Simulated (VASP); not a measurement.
**I-terminated Si(111): relaxation, ionisation energy and affinity**

Aim: ionisation energy and electron affinity of I-terminated Si(111), from a slab and a bulk run lined up through core potentials.

Main program and level: VASP 6.6.1; PBEsol; plane waves and PAW (Si), in the first sound run; inputs show where later runs differ.

**1. The starting structure**

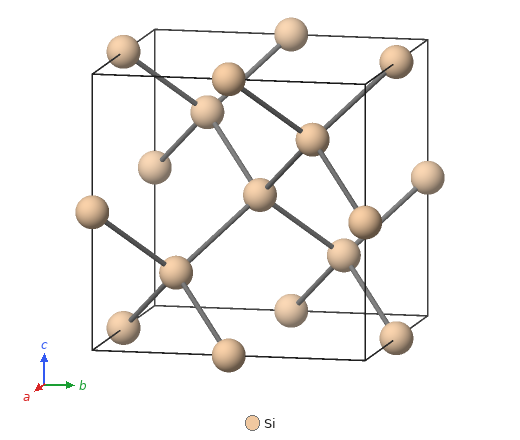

The cell as given, slightly off an axis (silicon light orange). This picture shows the conventional cell, with its axes. Some periodic images of atoms are drawn too.

**2. Relaxing the bulk crystal**

First cell and atoms are relaxed at a raised cutoff, so that later runs start from this functional's own cell.

Contents of INCAR:

```
SYSTEM = Si
PREC = Accurate
ENCUT = 350
EDIFF = 1E-06
NELM = 120
ISMEAR = 0
SIGMA = 0.03
LREAL = .FALSE.
ALGO = Normal
GGA = PS
NBANDS = 10
LORBIT = 11
LWAVE = .FALSE.
LCHARG = .FALSE.
KPAR = 4
LASPH = .TRUE.
IBRION = 2
NSW = 40
ISIF = 3
EDIFFG = -0.02
POTIM = 0.4
```

Contents of POSCAR:

```
Si
1.0
    0.0000000000      2.7150000000      2.7150000000
    2.7150000000      0.0000000000      2.7150000000
    2.7150000000      2.7150000000      0.0000000000
Si
2
Direct
    0.0000000000      0.0000000000      0.0000000000
    0.2500000000      0.2500000000      0.2500000000
```

Contents of KPOINTS:

```
Automatic mesh
0
Gamma
6 6 6
0 0 0
```

The projector-augmented-wave data sets are Si (PBE family, release 64).

Run with:

```console
mpirun -np 4 vasp_std
```

Planned after this: band edges of the bulk; relaxing the slab; potential and states of the slab; lining up bulk and slab.

Before running: what should come out for the ionisation energy and electron affinity?

The bulk valence-band top lies 4.91 eV below the vacuum of I-terminated Si(111), and the conduction-band bottom 4.44 eV. The slab's least gap is 0.26 eV, against 0.47 eV in the bulk. Confinement widens it, surface states can narrow it, and the two gaps need not lie at the same wave vector; the faces' own affinities count to the slab's lowest empty state. The offsets of the four middle atoms spread by 0.01 eV; a shift common to all four would not show in it. The bulk edges are read on a mesh, so a band minimum between its points makes the gap too large and the affinity too small. One thickness was run.

| Property | Result |
| --- | --- |
| ionisation energy | 4.91 eV |
| electron affinity | 4.44 eV |

Semilocal band edges put the valence top too high and the gap too small.

Measured cost of this study's runs, whether or not they are used above (VASP, PBEsol), all on 4 MPI ranks of AMD EPYC 7R43 (Zen 3), shared host:

| run | formula | atoms | k-mesh | cutoff | wall time |
| --- | --- | --- | --- | --- | --- |
| relaxation of atoms | Si10HI | 12 | 9×9×1 | 320 eV | 88 s |
| SCF and bands | Si10HI | 12 | 9×9×1 | 320 eV | 1.8 min |
| cell relaxation | Si | 2 | 6×6×6 | 350 eV | 5 s |
| SCF | Si | 2 | 14×14×14 | 320 eV | 6.2 s |

[Lines on the potential files, build, host, timing and source positions are cut from VASP's logs without a mark.]

[Logs are printed without paths, hosts, clocks, repeated set-up lines and the standing remarks that a program may print on its own settings, such as how far it seeks lower states.]

[Hosts, paths, dates, database ids (printed as entryN), source tags and the programs' standing remarks are cut or masked in the printed files.]

[Runs that stopped without an error message from VASP are left out.]

[In band tables of VASP the shares of atoms and orbitals are scaled to a sum of 1 inside the atoms' spheres.]
